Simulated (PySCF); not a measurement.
**CHCl (SMILES [CH]Cl) at U-r2SCAN/STO-3G**

Aim: the energy change on altering one bond length of CHCl at U-r2SCAN/STO-3G, from 2 runs. 

The calculation is run with PySCF 2.14.0.

11 further runs of the same task are left out: 1 that didn't finish, 10 set aside as unsound or not needed.

## (1) Starting point

CHCl: 3 atoms, total charge 0, spin state triplet. SMILES: `[CH]Cl`. Geometry: relaxed at GFN2-xTB.

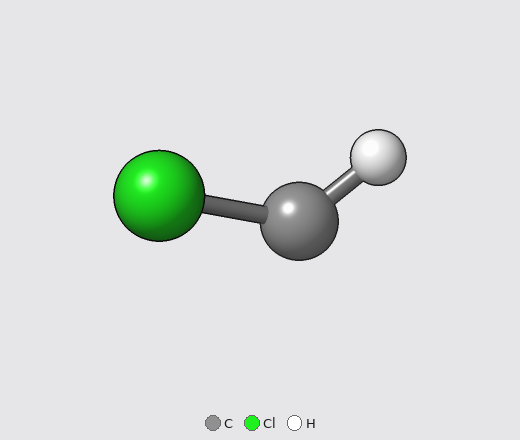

The structure, seen from a chosen angle (carbon grey, chlorine green, hydrogen white).

## (2) The energy at U-r2SCAN/STO-3G

calc.py reads:

```python
from pyscf import gto, dft

mol = gto.M(
    atom='''
C     -0.414587    -0.653675    -0.293134
Cl     2.203458    -0.038456     1.203321
H     -1.788871     0.692131    -0.910187
''',
    unit='bohr',
    max_memory=1860,
    basis='sto-3g',
    spin=2,
    verbose=3,
)

myscf = dft.UKS(mol)
myscf.xc = 'r2scan'
myscf.conv_tol = 1e-10
myscf.grids.level = 5
myscf.kernel()
if not myscf.converged:
    myscf = myscf.newton().run(myscf.mo_coeff, myscf.mo_occ)

e_tot = myscf.e_tot
print('Final energy', e_tot)
```

Launch:

```
$ OMP_NUM_THREADS=1 python calc.py
```

Log:

```text
WARN: HOMO -0.100622853709566 >= LUMO -0.171886669542814

converged SCF energy = -493.223649147159  <S^2> = 2.0053912  2S+1 = 3.003592
Final energy -493.2236491471591
```

Run time: 3 s. Hardware: 1 thread of Arm Neoverse V2, shared host; peak memory 0.19 GiB.

## (3) The distorted shape, same level

calc.py reads:

```python
from pyscf import gto, dft

mol = gto.Mole()
mol.atom = 'C 1.089641 -1.627815 0.432633; Cl 2.475051 -1.302255 1.224523; H -0.946630 0.366260 -0.481650'
mol.verbose = 3
mol.spin = 2
mol.max_memory = 1860
mol.charge = 0
mol.basis = 'sto-3g'
mol.build()

ks = dft.UKS(mol, xc='r2scan')
ks.grids.level = 5
ks.conv_tol = 1e-10
ks.kernel()
if not ks.converged:
    ks = ks.newton().run(ks.mo_coeff, ks.mo_occ)

e_tot = ks.e_tot
print(f'total energy: {e_tot:.8f} hartree')
```

Launch:

```
$ OMP_NUM_THREADS=1 python calc.py
```

Log:

```text
WARN: HOMO -0.0777157578748194 >= LUMO -0.156996890978643

converged SCF energy = -493.057894255062  <S^2> = 2.0034271  2S+1 = 3.0022839
total energy: -493.05789426 hartree
```

Run time: 3.6 s. Hardware: 1 thread of Arm Neoverse V2, shared host; peak memory 0.19 GiB.

## (4) What came out

Level: U-r2SCAN/STO-3G.

| quantity | value |
| --- | --- |
| first shape: total energy | -493.22365 Eh |
| first shape: dipole moment | 1.03 D |
| first shape: HOMO energy (highest over α and β) | -3.24 eV |
| first shape: LUMO energy (lowest over α and β) | 0.46 eV |
| first shape: ⟨S²⟩ | 2.005 |
| distorted shape: total energy | -493.05789 Eh |
| distorted shape: dipole moment | 0.45 D |
| distorted shape: HOMO energy (highest over α and β) | -2.53 eV |
| distorted shape: LUMO energy (lowest over α and β) | -1.36 eV |
| distorted shape: ⟨S²⟩ | 2.003 |
| energy change with the C1–H3 bond stretched from 1.069 to 2.993 Å | 4.510 eV |

With the C1–H3 bond stretched from 1.069 to 2.993 Å the energy rises by 4.51 eV (104 kcal/mol). The first shape isn't relaxed at this level, so the change isn't measured from a minimum. The minimal basis adds a large error of its own. Mulliken charges (first shape) run from -0.06 on C1 to +0.10 on H3.
